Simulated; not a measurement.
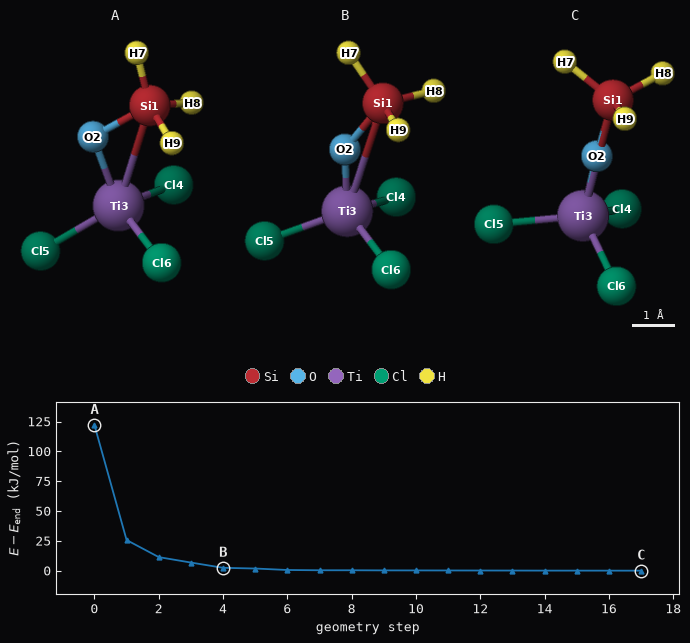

Frames of a relaxation of TiSiH$_{3}$OCl$_{3}$ (coarse preliminary run), marked on the history of the run. The picture is a ball-and-stick view, seen from a free direction.

The start comes from a force field.

Level of theory: RKS PBE-D4/def2-SVP. (force threshold 0.03 eV/Å; at most 200 steps)

Describe the path.

After 17 geometry steps the energy has fallen by 122.0 kJ/mol. The largest force component goes from 2.6 to 0.0027 eV/Å. The forces were under the threshold at step 7 (counted from 0), but the run went on from there. O2 moves most after the best rigid fit: 1.17 Å. Largest moves by element: O 1.17 Å, H 0.96 Å, Cl 0.84 Å, Ti 0.30 Å, Si 0.20 Å. Some distances before and after: Si1–Ti3 2.999 → 3.447 Å, O2–Ti3 1.995 → 1.750 Å, Ti3–Cl5 2.350 → 2.191 Å, Ti3–Cl6 2.340 → 2.191 Å. Among the angles between lasting bonds that change: Si1–O2–Ti3 107.4° → 177.0°, O2–Si1–H7 111.4° → 108.2°, H8–Si1–H9 107.9° → 110.7°. Cost: 45 s on 4 threads of Arm Neoverse V2 (shared host). From step 0 to 4: O2 moves most (0.63 Å), energy −119.6 kJ/mol. From step 4 to 17: O2 moves most (0.56 Å), energy −2.40 kJ/mol.

| step | E − E(0), kJ/mol | largest force component, eV/Å |
| --- | --- | --- |
| 0 | 0.00 | 2.6161 |
| 1 | -96.36 | 1.2639 |
| 2 | -110.66 | 0.8376 |
| 3 | -115.23 | 0.3617 |
| 4 | -119.63 | 0.2617 |
| 5 | -120.23 | 0.3762 |
| 6 | -121.47 | 0.0600 |
| 7 | -121.69 | 0.0285 |
| 8 | -121.70 | 0.1187 |
| 9 | -121.79 | 0.0462 |
| 10 | -121.82 | 0.0269 |
| 11 | -121.86 | 0.0631 |
| 12 | -121.90 | 0.0748 |
| 13 | -121.93 | 0.0843 |
| 14 | -121.98 | 0.0694 |
| 15 | -121.99 | 0.0603 |
| 16 | -122.01 | 0.0532 |
| 17 | -122.03 | 0.0027 |
